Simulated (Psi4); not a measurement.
**C2H4AlCl (SMILES C=[CH][AlH][Cl]) at BLYP/def2-SVP**

What is the energy change on altering one bond length of C2H4AlCl at BLYP/def2-SVP? 

The results are computed with Psi4 1.11.

### 1 The molecule

C2H4AlCl has 8 atoms, charge 0, and is taken as a singlet. SMILES: `C=[CH][AlH][Cl]`. The shape is that of a PBE0-D4/def2-TZVP optimisation. This is one conformer, not always the lowest.

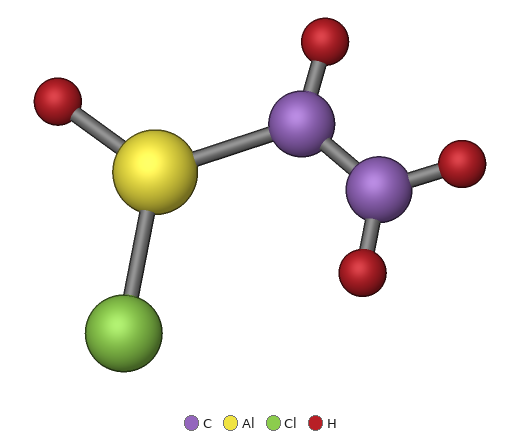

The structure, seen from a chosen angle (carbon purple, aluminium yellow, chlorine green, hydrogen red).

### 2 Energy and gradient at BLYP/def2-SVP

The input, calc.in:

```
memory 2200 MB

molecule {
  C     -0.360500     1.303800    -0.310600
  C      0.455600     0.478900     0.350300
  Al     0.279600    -1.437300     0.212700
  Cl    -1.264200    -2.156100    -1.022900
  H     -1.156200     0.930300    -0.951000
  H     -0.276800     2.387000    -0.246600
  H      1.226800     0.936000     0.970800
  H      1.187800    -2.499800     0.941600
  symmetry c1
  no_reorient
  no_com
}

set puream true
set e_convergence 1e-09
set d_convergence 1e-08
set scf_type pk
set dft_radial_points 99
set dft_spherical_points 590

result, w = gradient('blyp/def2-SVP', return_wfn=True)
oeprop(w, 'QUADRUPOLE', 'MAYER_INDICES', 'DIPOLE')
```

Launch:

```bash
$ psi4 calc.in calc.out -n 1
```

calc.out:

```text
Psi4 1.11 release

gradient() will perform analytic gradient computation.

   => Loading Basis Set <=

    Name: DEF2-SVP
    Role: ORBITAL
    Keyword: BASIS

         ---------------------------------------------------------
                                   SCF
                              RKS Reference
                        1 Threads,   2098 MiB Core
         ---------------------------------------------------------

  ==> Geometry <==

    Molecular point group: c1
    Full point group: C1

    Geometry (in Angstrom), charge = 0, multiplicity = 1:

       Center              X                  Y                   Z               Mass
    ------------   -----------------  -----------------  -----------------  -----------------
         C           -0.360500000000     1.303800000000    -0.310600000000    12.000000000000
         C            0.455600000000     0.478900000000     0.350300000000    12.000000000000
         AL           0.279600000000    -1.437300000000     0.212700000000    26.981538530000
         CL          -1.264200000000    -2.156100000000    -1.022900000000    34.968852682000
         H           -1.156200000000     0.930300000000    -0.951000000000     1.007825032230
         H           -0.276800000000     2.387000000000    -0.246600000000     1.007825032230
         H            1.226800000000     0.936000000000     0.970800000000     1.007825032230
         H            1.187800000000    -2.499800000000     0.941600000000     1.007825032230

  Running in c1 symmetry.

  Rotational constants: A =      0.28768  B =      0.05503  C =      0.04620 [cm^-1]
  Rotational constants: A =   8624.53735  B =   1649.81635  C =   1384.96041 [MHz]
  Nuclear repulsion =  172.957670444223311

  Charge       = 0
  Multiplicity = 1
  Electrons    = 46
  Nalpha       = 23
  Nbeta        = 23

  ==> Algorithm <==

  SCF Algorithm Type is PK.
  DIIS enabled.
  MOM disabled.
  Fractional occupation disabled.
  Guess Type is SAD.
  Energy threshold   = 1.00e-09
  Density threshold  = 1.00e-08
  Integral threshold = 1.00e-12

  ==> Primary Basis <==

  Basis Set: DEF2-SVP
    Blend: DEF2-SVP
    Number of shells: 40
    Number of basis functions: 84
    Number of Cartesian functions: 88
    Spherical Harmonics?: true
    Max angular momentum: 2

  ==> DFT Potential <==

   => LibXC <=

    Version 7.1.2

   => Composite Functional: BLYP <=

    BLYP GGA Exchange-Correlation Functional

    Deriv               =              1
    GGA                 =           TRUE
    Meta                =          FALSE

    Exchange Hybrid     =          FALSE
    MP2 Hybrid          =          FALSE

   => Exchange Functionals <=

    1.0000     XC_GGA_X_B88

   => Correlation Functionals <=

    1.0000     XC_GGA_C_LYP

   => LibXC Density Thresholds  <==

    XC_GGA_C_LYP:  1.00E-14
    XC_GGA_X_B88:  1.00E-15

   => Molecular Quadrature <=

    Radial Scheme          =       TREUTLER
    Pruning Scheme         =           NONE
    Nuclear Scheme         =       TREUTLER

    Blocking Scheme        =         OCTREE
    BS radius alpha        =              1
    Pruning alpha          =              1
    Radial Points          =             99
    Spherical Points       =            590
    Total Points           =         443152
    Total Blocks           =           3161
    Max Points             =            256
    Max Functions          =             82
    Weights Tolerance      =       1.00E-15

  ==> Integral Setup <==

  Using in-core PK algorithm.
   Calculation information:
      Number of atoms:                   8
      Number of AO shells:              40
      Number of primitives:             80
      Number of atomic orbitals:        88
      Number of basis functions:        84

      Integral cutoff                 1.00e-12
      Number of threads:                 1

  Performing in-core PK
  Using 12748470 doubles for integral storage.
  We computed 292894 shell quartets total.
  Whereas there are 336610 unique shell quartets.

  ==> DiskJK: Disk-Based J/K Matrices <==

    J tasked:                  Yes
    K tasked:                   No
    wK tasked:                  No
    Memory [MiB]:              750
    Schwarz Cutoff:          1E-12

  Cached 100.0% of DFT collocation blocks in 0.804 [GiB].

  Minimum eigenvalue in the overlap matrix is 3.4371762706E-03.
  Reciprocal condition number of the overlap matrix is 6.5198602066E-04.
    Using symmetric orthogonalization.

  ==> Pre-Iterations <==

  SCF Guess: Superposition of Atomic Densities via on-the-fly atomic UHF (no occupation information).

   -------------------------
    Irrep   Nso     Nmo
   -------------------------
     A         84      84
   -------------------------
    Total      84      84
   -------------------------

  ==> Iterations <==

                        Total Energy        Delta E     RMS |[F,P]|

   @RKS iter SAD:  -780.42230931628046   -7.80422e+02   0.00000e+00
   @RKS iter   1:  -780.55078056693321   -1.28471e-01   9.68705e-03 ADIIS/DIIS
   @RKS iter   2:  -779.21582014242972    1.33496e+00   1.78383e-02 ADIIS/DIIS
   @RKS iter   3:  -780.91398463249323   -1.69816e+00   2.84371e-03 ADIIS/DIIS
   @RKS iter   4:  -780.92311151036154   -9.12688e-03   2.86795e-03 ADIIS/DIIS
   @RKS iter   5:  -780.95419150731129   -3.10800e-02   9.13974e-04 ADIIS/DIIS
   @RKS iter   6:  -780.95745591890579   -3.26441e-03   1.48811e-04 ADIIS/DIIS
   @RKS iter   7:  -780.95755102857333   -9.51097e-05   5.45535e-05 DIIS
   @RKS iter   8:  -780.95756529980611   -1.42712e-05   1.00399e-05 DIIS
   @RKS iter   9:  -780.95756575407449   -4.54268e-07   1.47651e-06 DIIS
   @RKS iter  10:  -780.95756576648091   -1.24064e-08   3.09865e-07 DIIS
   @RKS iter  11:  -780.95756576696726   -4.86352e-10   6.69984e-08 DIIS
   @RKS iter  12:  -780.95756576698716   -1.98952e-11   1.03899e-08 DIIS
   @RKS iter  13:  -780.95756576698830   -1.13687e-12   1.31018e-09 DIIS
  Energy and wave function converged.

  ==> Post-Iterations <==

   Electrons on quadrature grid:
      Ntotal   =   46.0000015112 ; deviation = 1.511e-06

    Orbital Energies [Eh]
    ---------------------

    Doubly Occupied:

       1A   -100.682944     2A    -55.453754     3A     -9.940161
       4A     -9.913641     5A     -9.150493     6A     -6.984837
       7A     -6.981107     8A     -6.980043     9A     -3.948360
      10A     -2.566211    11A     -2.560539    12A     -2.556482
      13A     -0.718500    14A     -0.676526    15A     -0.502938
      16A     -0.414028    17A     -0.373997    18A     -0.346783
      19A     -0.295413    20A     -0.279429    21A     -0.274385
      22A     -0.251581    23A     -0.247095

    Virtual:

      24A     -0.081436    25A     -0.005637    26A     -0.005147
      27A      0.034970    28A      0.055152    29A      0.090559
      30A      0.097148    31A      0.121231    32A      0.155821
      33A      0.239370    34A      0.272914    35A      0.303744
      36A      0.319979    37A      0.362949    38A      0.379046
      39A      0.398252    40A      0.430412    41A      0.444057
      42A      0.480425    43A      0.484459    44A      0.552345
      45A      0.562308    46A      0.566449    47A      0.598635
      48A      0.621963    49A      0.630507    50A      0.641766
      51A      0.683792    52A      0.729715    53A      0.742065
      54A      0.760973    55A      0.780895    56A      0.785444
      57A      0.874020    58A      0.902122    59A      0.924975
      60A      1.012029    61A      1.115912    62A      1.144451
      63A      1.210645    64A      1.273166    65A      1.436720
      66A      1.498093    67A      1.543525    68A      1.560028
      69A      1.608913    70A      1.659283    71A      1.754366
      72A      1.761574    73A      1.826445    74A      1.960524
      75A      1.974532    76A      2.023875    77A      2.236770
      78A      2.241478    79A      2.306003    80A      2.375471
      81A      2.664332    82A      2.693195    83A      2.887866
      84A      3.108838

    Final Occupation by Irrep:
              A
    DOCC [    23 ]
    NA   [    23 ]
    NB   [    23 ]

  @RKS Final Energy:  -780.95756576698830

   => Energetics <=

    Nuclear Repulsion Energy =            172.9576704442233108
    One-Electron Energy =               -1421.3785229994066412
    Two-Electron Energy =                 526.6464923379551237
    DFT Exchange-Correlation Energy =     -59.1832055497601672
    Empirical Dispersion Energy =           0.0000000000000000
    VV10 Nonlocal Energy =                  0.0000000000000000
    Total Energy =                       -780.9575657669882958

Computation Completed

Properties will be evaluated at   0.000000,   0.000000,   0.000000 [a0]

Properties computed using the SCF density matrix

 Multipole Moments:

 ------------------------------------------------------------------------------------
     Multipole            Electronic (a.u.)      Nuclear  (a.u.)        Total (a.u.)
 ------------------------------------------------------------------------------------

 L = 1.  Multiply by 2.5417464519 to convert [e a0] to [Debye]
 Dipole X            :         31.0712013          -30.8108506            0.2603507
 Dipole Y            :         81.5890486          -81.0482748            0.5407738
 Dipole Z            :         26.0420596          -25.8348238            0.2072358
 Magnitude           :                                                    0.6349531

 ------------------------------------------------------------------------------------

	total time  =         21 seconds =       0.35 minutes

         ------------------------------------------------------------
                                   SCF GRAD
         ------------------------------------------------------------

  ==> Geometry <==

    Molecular point group: c1
    Full point group: C1

    Geometry (in Angstrom), charge = 0, multiplicity = 1:

       Center              X                  Y                   Z               Mass
    ------------   -----------------  -----------------  -----------------  -----------------
         C           -0.360500000000     1.303800000000    -0.310600000000    12.000000000000
         C            0.455600000000     0.478900000000     0.350300000000    12.000000000000
         AL           0.279600000000    -1.437300000000     0.212700000000    26.981538530000
         CL          -1.264200000000    -2.156100000000    -1.022900000000    34.968852682000
         H           -1.156200000000     0.930300000000    -0.951000000000     1.007825032230
         H           -0.276800000000     2.387000000000    -0.246600000000     1.007825032230
         H            1.226800000000     0.936000000000     0.970800000000     1.007825032230
         H            1.187800000000    -2.499800000000     0.941600000000     1.007825032230

  Nuclear repulsion =  172.957670444223311

  ==> Basis Set <==

  Basis Set: DEF2-SVP
    Blend: DEF2-SVP
    Number of shells: 40
    Number of basis functions: 84
    Number of Cartesian functions: 88
    Spherical Harmonics?: true
    Max angular momentum: 2

  ==> DirectJKGrad: Integral-Direct SCF Gradients <==

    Gradient:                    1
    J tasked:                  Yes
    K tasked:                   No
    wK tasked:                  No
    Integrals threads:           1
    Schwarz Cutoff:          1E-12

  ==> DFT Potential <==

   => LibXC <=

    Version 7.1.2

   => Composite Functional: BLYP <=

    BLYP GGA Exchange-Correlation Functional

    Deriv               =              1
    GGA                 =           TRUE
    Meta                =          FALSE

    Exchange Hybrid     =          FALSE
    MP2 Hybrid          =          FALSE

   => Exchange Functionals <=

    1.0000     XC_GGA_X_B88

   => Correlation Functionals <=

    1.0000     XC_GGA_C_LYP

   => LibXC Density Thresholds  <==

    XC_GGA_C_LYP:  1.00E-14
    XC_GGA_X_B88:  1.00E-15

   => Molecular Quadrature <=

    Radial Scheme          =       TREUTLER
    Pruning Scheme         =           NONE
    Nuclear Scheme         =       TREUTLER

    Blocking Scheme        =         OCTREE
    BS radius alpha        =              1
    Pruning alpha          =              1
    Radial Points          =             99
    Spherical Points       =            590
    Total Points           =         443152
    Total Blocks           =           3161
    Max Points             =            256
    Max Functions          =             82
    Weights Tolerance      =       1.00E-15

  -Total Gradient:
     Atom            X                  Y                   Z
    ------   -----------------  -----------------  -----------------
       1        0.006670533904    -0.007849129604     0.005386303481
       2       -0.006848855698     0.012669231399    -0.005554511526
       3       -0.005153321088     0.002257451928    -0.004147596501
       4        0.007204577672     0.004104187833     0.005773072437
       5        0.008378938315     0.003081846737     0.006751563685
       6       -0.000493977996    -0.011656771398    -0.000364023836
       7       -0.008108392723    -0.004359838511    -0.006514009525
       8       -0.001651678303     0.001748316547    -0.001332715751

	total time  =         10 seconds =       0.17 minutes

Properties will be evaluated at   0.000000,   0.000000,   0.000000 [a0]
OEProp: No title given, name of density matrix used for the following properties is 'SCF density'

 Multipole Moments:

 ------------------------------------------------------------------------------------
     Multipole            Electronic (a.u.)      Nuclear  (a.u.)        Total (a.u.)
 ------------------------------------------------------------------------------------

 L = 1.  Multiply by 2.5417464519 to convert [e a0] to [Debye]
 Dipole X            :         31.0712013          -30.8108506            0.2603507
 Dipole Y            :         81.5890486          -81.0482748            0.5407738
 Dipole Z            :         26.0420596          -25.8348238            0.2072358
 Magnitude           :                                                    0.6349531

 L = 2.  Multiply by 1.3450342976 to convert [e a0^2] to [Debye ang]
 Quadrupole XX       :       -152.2256249          123.3454055          -28.8802194
 Quadrupole XY       :       -129.5853437          128.7190283           -0.8663153
 Quadrupole XZ       :       -100.8237611           99.5016432           -1.3221179
 Quadrupole YY       :       -499.1303690          468.3401899          -30.7901791
 Quadrupole YZ       :       -104.9001288          104.1932780           -0.7068508
 Quadrupole ZZ       :       -108.5823022           80.2954720          -28.2868303
 Traceless XX        :        101.0871405         -100.6482836            0.4388568
 Traceless YY        :       -245.8176036          244.3465008           -1.4711028
 Traceless ZZ        :        144.7304631         -143.6982171            1.0322460

 ------------------------------------------------------------------------------------

  Mayer Bond Indices:

  Irrep: 1 Size: 8 x 8

                 1                   2                   3                   4                   5

    1     0.00000000000000     1.96713400826364     0.09004188558093     0.00695991376476     0.94660896536780
    2     1.96713400826364     0.00000000000000     0.94509018451035     0.00946689530581    -0.00547994124118
    3     0.09004188558093     0.94509018451035     0.00000000000000     1.16328785078978     0.00578919584656
    4     0.00695991376476     0.00946689530581     1.16328785078978     0.00000000000000     0.02557273616565
    5     0.94660896536780    -0.00547994124118     0.00578919584656     0.02557273616565     0.00000000000000
    6     0.94185404093852     0.01400320678918     0.02143088255807     0.00078740399228    -0.01428365481668
    7     0.01037264934896     0.90932576865122     0.00846800332826     0.00429400940056     0.02535983558168
    8     0.00132570615814     0.02192124435373     0.89053503357879     0.01943705848290     0.00171706676081

                 6                   7                   8

    1     0.94185404093852     0.01037264934896     0.00132570615814
    2     0.01400320678918     0.90932576865122     0.02192124435373
    3     0.02143088255807     0.00846800332826     0.89053503357879
    4     0.00078740399228     0.00429400940056     0.01943705848290
    5    -0.01428365481668     0.02535983558168     0.00171706676081
    6     0.00000000000000     0.00007231836066     0.00306449692853
    7     0.00007231836066     0.00000000000000     0.00034161879776
    8     0.00306449692853     0.00034161879776     0.00000000000000

  Atomic Valences:

 #  #
 Irrep: 1
      1:    3.964297169422743
      2:    3.861461366632754
      3:    3.124643036192737
      4:    1.229805867901731
      5:    0.985284203664638
      6:    0.966928694750563
      7:    0.958234203469102
      8:    0.938342225060657

    Psi4 run time: 0:00:30.65
```

Wall time 33 s (1 thread of Intel Xeon Platinum 8259CL at 2.50GHz (Skylake/Cascade Lake), shared host); peak memory 1.2 GiB.

(Continued in part 2 of 2.)
